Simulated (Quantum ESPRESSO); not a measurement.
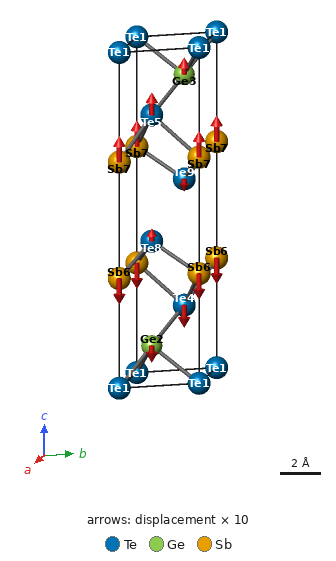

This is a relaxation of solid Ge2Sb2Te5 (a generated structure, set up in P-3m1). The starting structure is drawn; red arrows show the displacements (the part carried along by the change of the cell is left out), 10 times their true length.

A ball-and-stick model of the cell of the calculation, seen slightly off an axis.

The run lets cell and atoms move.

Computed with Kohn-Sham DFT of a periodic cell, PBE with D3(BJ), SSSP 1.3 efficiency PBE in Quantum ESPRESSO.

The input:
```
&CONTROL
  calculation = 'vc-relax'
  prefix = 'pwscf'
  outdir = './tmp'
  pseudo_dir = './pseudo'
  tprnfor = .true.
  tstress = .true.
  disk_io = 'low'
  nstep = 40
  forc_conv_thr = 0.0004
  etot_conv_thr = 1d-05
/
&SYSTEM
  ibrav = 0
  nat = 9
  ntyp = 3
  ecutwfc = 55
  ecutrho = 440
  nbnd = 57
  occupations = 'smearing'
  smearing = 'gaussian'
  degauss = 0.00367493
  vdw_corr = 'grimme-d3'
  dftd3_version = 4
/
&ELECTRONS
  conv_thr = 1.8d-09
  electron_maxstep = 120
  mixing_beta = 0.5
/
&IONS
  ion_dynamics = 'bfgs'
/
&CELL
  cell_dynamics = 'bfgs'
  press = 0
  press_conv_thr = 0.3
/
ATOMIC_SPECIES
Te   127.6000 Te_pbe_v1.uspp.F.UPF
Ge    72.6300 ge_pbe_v1.4.uspp.F.UPF
Sb   121.7600 sb_pbe_v1.4.uspp.F.UPF
CELL_PARAMETERS angstrom
   4.2250000000    0.0000000000    0.0000000000
  -2.1125000000    3.6589573310    0.0000000000
   0.0000000000    0.0000000000   17.2400000000
ATOMIC_POSITIONS crystal
Te     0.0000000000    0.0000000000    0.0000000000
Ge     0.6666666667    0.3333333333    0.1061000000
Ge     0.3333333333    0.6666666667    0.8939000000
Te     0.3333333333    0.6666666667    0.2065000000
Te     0.6666666667    0.3333333333    0.7935000000
Sb     0.0000000000    0.0000000000    0.3265000000
Sb     0.0000000000    0.0000000000    0.6735000000
Te     0.6666666667    0.3333333333    0.4173000000
Te     0.3333333333    0.6666666667    0.5827000000
K_POINTS automatic
9 9 2 0 0 0
```

Command:
```bash
OMP_NUM_THREADS=1 mpirun -n 4 pw.x -nk 2 -in pw.in > pw.out
```

### What happened in the run?

Over 24 geometry steps the energy falls by 27.1 meV per atom. The largest force component goes from 1.2 to 0.0058 eV/Å. Pressure: 0.95 GPa at the start and 0.00 GPa at the end. The largest moves relative to the cell, 0.13 Å, are those of Sb6 and Sb7. Sb7 goes along +c. Largest moves by element: Sb 0.13 Å, Te 0.12 Å, Ge 0.09 Å. The volume changes by −1.7 %, with a = b 4.225 → 4.238 Å (+0.3 %), c 17.240 → 16.851 Å (−2.3 %). Among the contacts that change: Sb6–Te8 2.898 → 2.997 Å, Te1–Ge2 3.049 → 2.979 Å, Te4–Sb6 3.198 → 3.163 Å, Ge2–Te4 2.991 → 2.959 Å. Bond angles that change, for instance: Sb6–Te8–Sb6 93.6° → 90.0°, Te8–Sb6–Te8 93.6° → 90.0°, Te4–Sb6–Te8 172.4° → 176.0°. The space group stays P-3m1 (No. 164).

The PBE+D3(BJ) cell relaxation behind this (9 atoms in its input) needed 43 min of wall time on 4 MPI ranks of Intel Xeon 6975P-C (Granite Rapids). The host was shared, so the time is rough. The version of Quantum ESPRESSO was 7.5.
